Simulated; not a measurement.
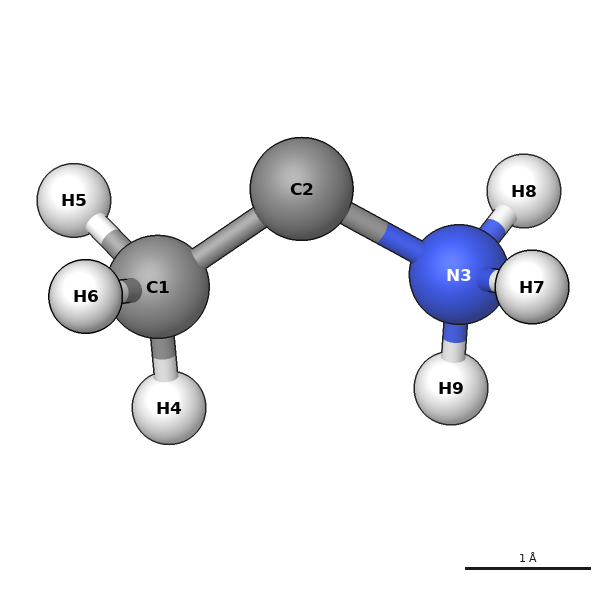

Orthographic view with a scale bar. The species has charge +1 and is a spin singlet. Computed geometry: PBE0-D4/def2-TZVP optimisation. No frequency run is at hand to confirm it as a minimum.

Write Cartesian coordinates in Å in the frame of the picture: x to the right, y up, z towards the viewer, origin at the mean of the atomic positions.

```xyz
9
C2H6N
C   -1.19  -0.05   0.05
C   -0.04   0.73   0.38
N    1.23   0.04  -0.06
H   -1.10  -1.02  -0.46
H   -1.86   0.64  -0.50
H   -1.76  -0.13   0.99
H    1.81  -0.05   0.79
H    1.74   0.71  -0.64
H    1.16  -0.86  -0.54
```

Time and hardware: the PBE0-D4/def2-TZVP run behind this (9 atoms in its input) took 12 s of wall time on 2 threads of Arm Neoverse V1. The host was shared, and the program was a development build.
